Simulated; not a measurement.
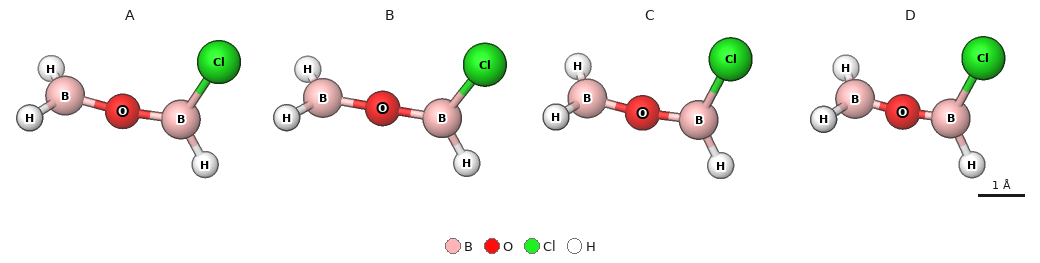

4 geometries from one relaxation of B2H3OCl, in shuffled order. Style: ball-and-stick. Shown at a tilt.

Method: RKS PBE-D4/def2-SVP. (force threshold 0.03 eV/Å; at most 250 steps)

> Put them in the order of the run, from the start to the converged end.

D, C, A, B. They are steps 0, 1, 2, 5, at +137.0 kcal/mol, +14.6 kcal/mol, +2.75 kcal/mol relative to the last. The largest move after the best rigid fit is that of the Cl atom, 0.49 Å. By element the largest moves are Cl 0.49 Å, H 0.40 Å, B 0.28 Å, O 0.09 Å. Near-neighbour distances that change, for instance: B–B 2.158 → 2.685 Å, B–O 1.073 → 1.339 Å, B–O 1.091 → 1.346 Å, B–Cl 1.785 → 1.767 Å. Bond angles that change, for instance: Cl–B–H 132.5° → 119.9°, H–B–H 135.7° → 123.4°, B–O–B 171.3° → 179.2°. After 5 geometry steps the energy has fallen by 137.0 kcal/mol. Largest force component: 23 eV/Å at the start, 0.025 eV/Å at the end. The run took 6 s on 2 threads of Arm Neoverse V2 (shared host).
